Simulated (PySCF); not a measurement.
C5H11NSi

Input file:

```
{"job": {"kind": "nmr", "xc": "PBE0", "basis": "pcSseg-1"}, "charge": 0, "multiplicity": 1}
C     -1.792760     1.953587    -0.325869
C     -1.508987     0.678020    -0.466357
Si    -1.856861    -1.038292    -1.080636
C     -0.503110    -0.316100     0.054438
N      0.825497    -0.244938    -0.496891
C      1.544764    -1.480762    -0.284969
C      1.566165     0.897653    -0.003390
H     -1.197531     2.620272     0.284891
H     -2.639143     2.406349    -0.820870
H     -1.455656    -1.391732    -2.427741
H     -2.942675    -1.792838    -0.475667
H     -0.528568    -0.462884     1.143807
H      2.515527    -1.420457    -0.776953
H      0.976962    -2.300075    -0.725158
H      1.706016    -1.702856     0.783048
H      2.537355     0.933536    -0.497352
H      1.017648     1.804599    -0.247646
H      1.726598     0.863235     1.086899
```

Command:

```sh
OMP_NUM_THREADS=1 python probes_run.py task.json out
```

Geometry: GFN2-xTB.

These are results of PBE0/pcSseg-1, SCF density, gas phase, non-relativistic (PySCF 2.14.0), not measurements.

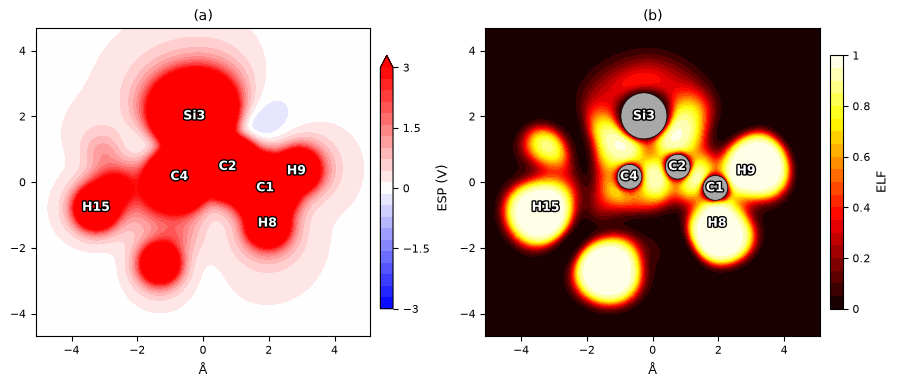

Figure 1. (a) molecular electrostatic potential; (b) electron localisation function on the plane of atoms C1, C2 and Si3. Grey discs cover the atomic cores in the ELF map.

Q: Interpret the plot.

A: The section cuts through C, Si and H sites.
C–C (1.31 Å): the ELF peaks at about 0.90 between the atoms (a multiple bond).
C–Si (1.86 Å): the ELF peaks at about 0.85 between the atoms: localised, covalent bonding.
C–H (1.08 Å): the ELF climbs to about 1 towards the hydrogen, as it does in any bond to H (an ordinary covalent bond to hydrogen).
C–C (1.51 Å): the ELF peaks at about 0.95 between the atoms; a shared electron pair.
C–Si (1.91 Å): the ELF peaks at about 0.85 between the atoms: localised, covalent bonding.
In this plane, outside the dense part of the molecule, the potential is most negative (−0.4 V) near C2.

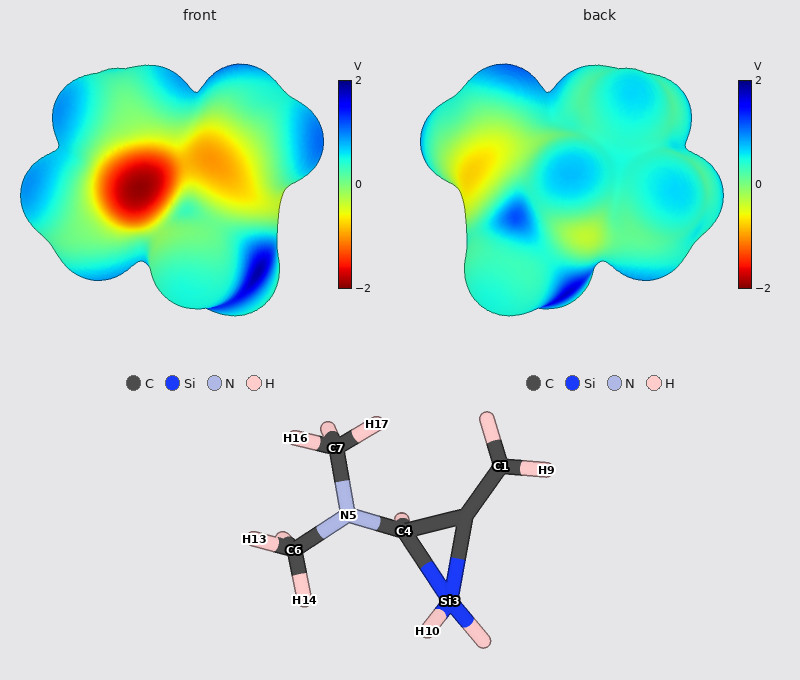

Figure 2. The molecular electrostatic potential painted on the density surface at 0.004 e/bohr³, seen from the front and from behind; the colour scale runs from red (negative) to blue (positive). The bare structure is drawn below in the same view.

Q: Describe the electrostatic potential map.

A: The most negative region (about −1.8 V, or −42 kcal/mol for a unit charge) lies over N5, the most positive (about +1.7 V, or +39 kcal/mol for a unit charge) over Si3. N5 is a likely acceptor of a hydrogen bond.

Time and hardware: the PBE0/pcSseg-1 NMR shielding run behind this (18 atoms in its input) took 64 s on one thread of Arm Neoverse N1, with a peak memory of 0.82 GiB. The host was shared with other jobs, which can slow a run.
